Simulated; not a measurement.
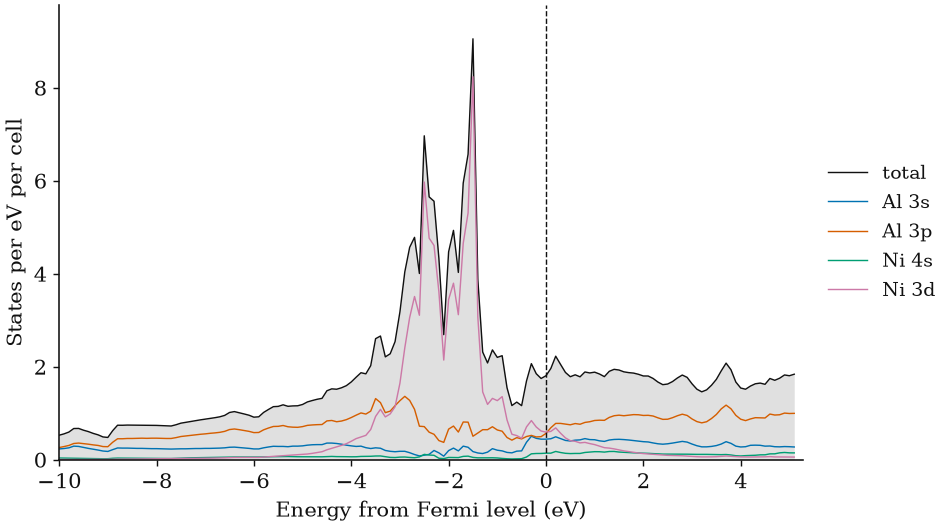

What does this figure show?

Density of states of Al₃Ni, space group R-3m (No. 166), 4 atoms in the cell. Computed with an electronic-structure code: DFT PBE, scalar-relativistic, plane waves, PAW, no spin polarisation, 18×18×18 k mesh, 420 eV cutoff. Energies are counted from the Fermi level. The partial curves are projected on Löwdin-orthogonalised atomic shells.

It is a metal. The density of states at the Fermi level is about 1.9 per eV and cell (mean within 0.25 eV), or 0.48 per atom. By projected weight, the states within 0.3 eV of the Fermi level are Ni 3d (35 %), Al 3p (30 %) and Al 3s (25 %). Over the range shown, the centre of the Ni 3d weight lies 1.8 eV below the Fermi level, and about 90 % of the shell is filled. The tallest peak in the window is at −1.5 eV; by projected weight it is Ni 3d (85 %).

The run has no spin polarisation, so a magnetic state may lie lower. The structure is an invented one, so it need not be a known or stable phase.

Timing: the PBE single point behind this (4 atoms in its input) took 5.1 min (wall time) on one thread of Intel Xeon at 2.5 GHz (Skylake/Cascade Lake), with a peak memory of 1.2 GiB. The host was shared, so the time is rough. The program was a development build.
